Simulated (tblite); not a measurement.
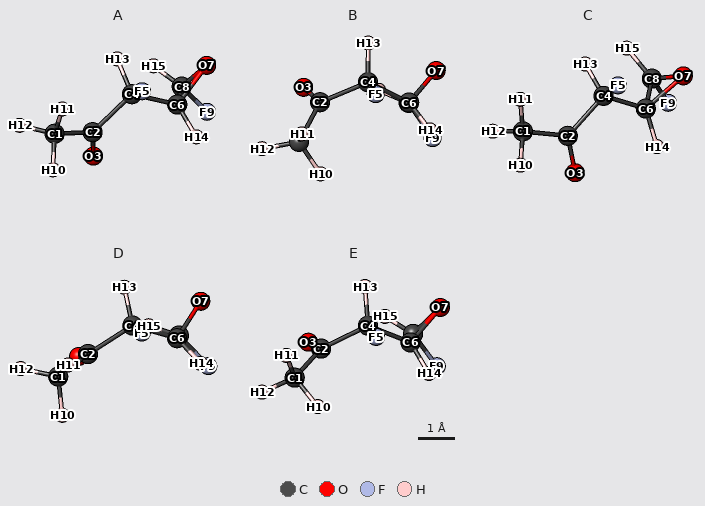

5 geometries from one relaxation of C$_{5}$H$_{6}$F$_{2}$O$_{2}$, in shuffled order. Style: ball-and-stick. Shown from a free direction.

These are results of GFN2-xTB geometry optimisation, gas phase in tblite, not measurements. 

Question: Order the frames from highest to lowest energy.

Answer: C, A, D, B, E. They are steps 0, 53, 85, 106, 164, at +14.0 kcal/mol, +2.86 kcal/mol, +1.12 kcal/mol, +0.66 kcal/mol relative to the last. The largest move after the best rigid fit is that of O3, 2.27 Å. Largest moves by element: O 2.27 Å, H 0.98 Å, C 0.85 Å, F 0.80 Å. Some distances before and after: C6–C8 1.507 → 1.462 Å, C2–C4 1.496 → 1.539 Å, C1–H10 1.128 → 1.089 Å, O7–C8 1.402 → 1.368 Å. Bond angles that change, for instance: F9–C8–H15 119.3° → 111.1°, C6–C8–H15 116.6° → 123.7°, C4–C6–C8 115.1° → 121.8°. Among other motions, torsion angles change about C1–C2 by about 65°, C2–C4 by about 55°, C4–C6 by about 55°. Over 164 geometry steps the energy falls by 14.0 kcal/mol.

Time and hardware: the GFN2-xTB geometry optimisation behind this (15 atoms in its input) needed 1.6 s on one thread of Arm Neoverse N1, with a peak memory of 0.18 GiB. The host was shared with other jobs, which can slow a run.
